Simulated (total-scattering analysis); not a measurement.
# Amorphous GaN: G(r) peak by peak

Amorphous GaN at 300 K, in a periodic box of 600 atoms; classical molecular dynamics, Stillinger-Weber Ga-N potential (Bere and Serra, Philos. Mag. 86, 2159 (2006)). The density is 6.24 g/cm³, the mean pressure 15.0 GPa. All curves are averages over 8.0 ps. How it was made: 600 atoms placed at random at 5.4 g/cm³, melted at 5000 K for 8 ps, cooled at 100 K/ps. So fast a quench leaves no time for crystals.

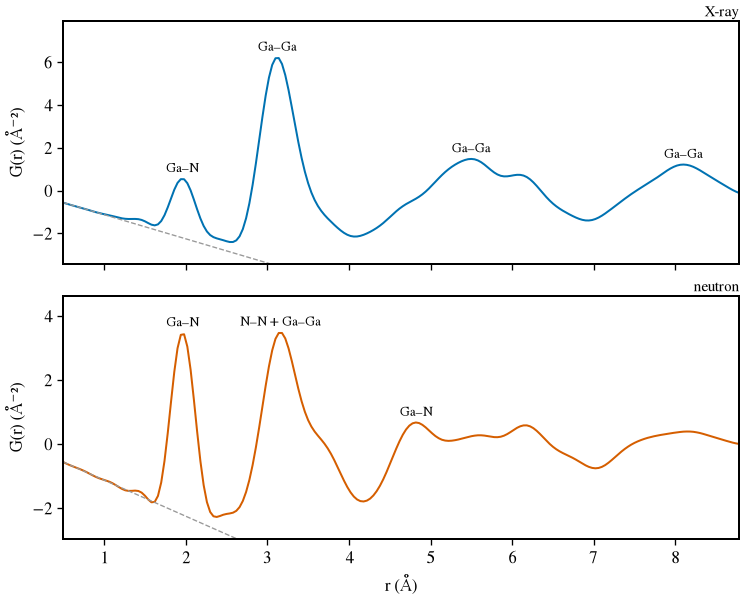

In the X-ray curve the peak at 1.96 Å comes mainly from Ga–N pairs, that at 3.12 Å from Ga–Ga pairs, that at 5.50 Å from Ga–Ga pairs and that at 8.10 Å from Ga–Ga pairs. In the neutron curve the peak at 1.96 Å comes mainly from Ga–N pairs, that at 3.16 Å from N–N and Ga–Ga pairs together and that at 4.82 Å from Ga–N pairs. X-rays bring out Ga–Ga (67 % of their weight at Q = 0, 19 % for neutrons), neutrons N–N (32 % against 3 %). At small r no two atoms meet, and G(r) follows −4πρ₀r (dashed) with ρ₀ = 0.0897 atoms per Å³. Measured curves are checked by that slope. The curves include the broadening of a measurement up to Q = 18 Å⁻¹ with a Lorch window.

Unless a measurement is named, the values are calculated.

Measured cost: 84 s on 1 thread of Arm Neoverse V2, shared host (LAMMPS, dynamics of 69200 steps in all, GaN, 600 atoms).
